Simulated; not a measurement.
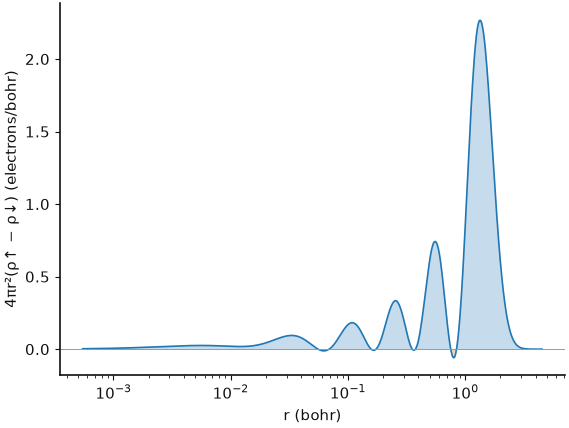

System: the U¹²⁺ ion, configuration [Xe] 4f14 5d10 6s1 6p1 (high spin). Method: scalar-relativistic Kohn-Sham, r2SCAN, spin-polarised, spherical densities, finite nucleus; computed with the in-house radial solver.

The plot shows the radial spin density.

What does the plot show?

Answer. The curve integrates to 2 unpaired electrons, held by 6s (+1) and 6p (+1). Its largest value, 2.27 electrons/bohr, lies near r = 1.3 bohr. Regions of the opposite sign hold 0.0039 electrons in all, from the polarisation of filled shells.

Run time: the run behind this needed 0.41 s of wall time on one thread (processor not recorded).
